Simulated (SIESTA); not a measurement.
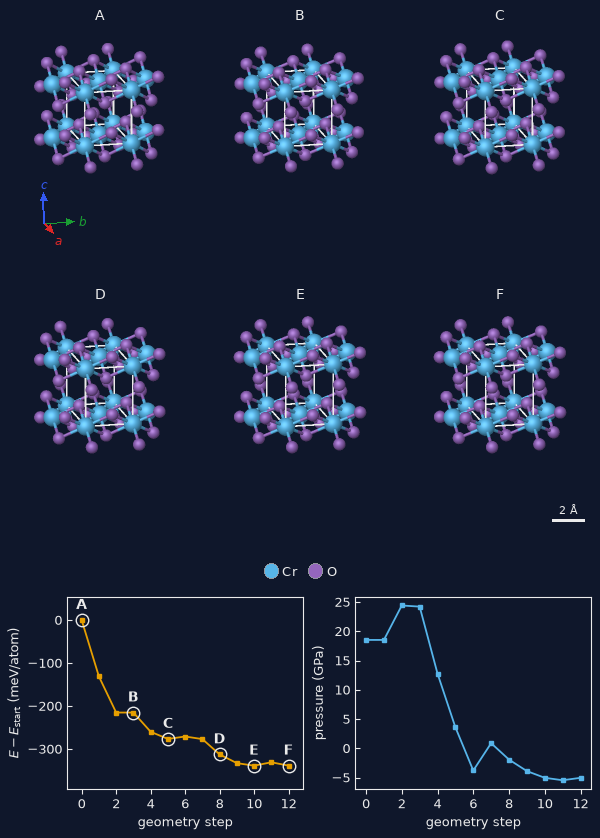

Frames of a relaxation of a crystal of CrO₂ (a generated structure, set up in C2/m), marked on the history of the run. A ball-and-stick model of the conventional cell (2 times the calculation's cell), seen slightly off an axis. Lengths and directions refer to the drawn axes.

The run lets cell and atoms move.

These are results of Kohn-Sham DFT of a periodic cell, PBE, spin-orbit coupling, PseudoDojo 0.4 standard, converted to PSML (SIESTA 5.4.2), not measurements.

Input file:
```
SystemName                      CrO2
SystemLabel                     CrO2
NumberOfSpecies                 2
NumberOfAtoms                   3
%block ChemicalSpeciesLabel
  1  24 Cr
  2   8 O
%endblock ChemicalSpeciesLabel
%include structure.fdf

%block kgrid.MonkhorstPack
    8   0   0  0.0
    0   8   0  0.0
    0   0   6  0.0
%endblock kgrid.MonkhorstPack
XC.Functional                   GGA
XC.Authors                      PBE
PAO.BasisSize                   DZP
PAO.EnergyShift                 0.002 Ry
Mesh.Cutoff                     800 Ry
Spin                            spin-orbit
%block DM.InitSpin
    1   2.020   100.55    90.98
    2   0.000   180.00    -0.00
    3   0.000     0.00  -180.00
%endblock DM.InitSpin
WriteOrbMom                     true
OccupationFunction              FD
ElectronicTemperature           0.05 eV
MaxSCFIterations                200
SCF.MustConverge                false
SCF.Mixer.Method                Pulay
SCF.Mixer.Weight                0.1
SCF.Mixer.History               10
SCF.DM.Tolerance                5.0e-05
SCF.H.Tolerance                 1.0e-03 eV
WriteForces                     true
Charge.Mulliken                 end
Charge.Hirshfeld                end
Charge.Voronoi                  end
SaveRho                         true
SaveElectrostaticPotential      true
MD.TypeOfRun                    CG
MD.Steps                        40
MD.MaxForceTol                  0.01 eV/Ang
MD.MaxDispl                     0.1 Ang
WriteCoorStep                   true
AtomCoorFormatOut               Fractional
MD.VariableCell                 true
MD.MaxStressTol                 0.1 GPa
```

Run as
```bash
siesta < CrO2.fdf > CrO2.out 2>&1
```

Describe the path.

Answer. The run was cut off at its time limit before the relaxation converged, so the last structure is only a point on the way. The energy falls by 339 meV per atom in 12 geometry steps. Largest force component: 2.8 eV/Å at the start, 0.36 eV/Å at the end. The pressure goes from 18.52 to −5.04 GPa. The largest moves relative to the cell, 0.24 Å, are those of O atoms. Cr stays in place. The volume changes by +19.9 %, with a 4.911 → 5.177 Å (+5.4 %), b 3.010 → 3.059 Å (+1.6 %), c 3.463 → 3.877 Å (+12.0 %), β 90.0° → 90.9°. Among the contacts that change: Cr–O 1.831 → 1.915 Å, Cr–O 2.029 → 1.980 Å. Bond angles that change, for instance: O–Cr–O 96.4° → 101.1°, O–Cr–O 83.6° → 78.9°, Cr–O–Cr 96.4° → 101.1°. The space group stays C2/m (No. 12). From step 0 to 3: O atoms move most (0.18 Å), volume +1.9 %, energy −215 meV per atom. From step 3 to 5: O atoms move most (0.05 Å), volume +7.4 %, energy −61.4 meV per atom. From step 5 to 8: O atoms move most (0.03 Å), volume +4.0 %, energy −36.0 meV per atom. From step 8 to 10: O atoms move most (0.08 Å), volume +5.4 %, energy −26.2 meV per atom. From step 10 to 12: energy 0.0 meV per atom.

```
step  E − E(0), meV/atom  largest force component, eV/Å  pressure, GPa  volume, Å³/atom
   0                0.00                         2.8040          18.52            8.532
   1             -131.23                         1.5757          18.52            8.596
   2             -215.23                         0.4214          24.40            8.699
   3             -215.23                         0.3775          24.21            8.696
   4             -259.93                         0.3952          12.77            9.014
   5             -276.67                         0.7196           3.59            9.337
   6             -270.97                         0.9377          -3.79            9.668
   7             -277.03                         0.8054           0.87            9.449
   8             -312.67                         0.4694          -1.93            9.706
   9             -332.97                         0.3140          -3.89            9.967
  10             -338.83                         0.3545          -5.04           10.231
  11             -330.90                         0.7436          -5.46           10.498
  12             -338.83                         0.3559          -5.04           10.232
```

Time and hardware: the PBE cell relaxation with spin-orbit coupling behind this (3 atoms in its input) was stopped at its time limit after 54 min of wall time on one thread of Arm Neoverse V1. The host was shared with other jobs, which can slow a run.
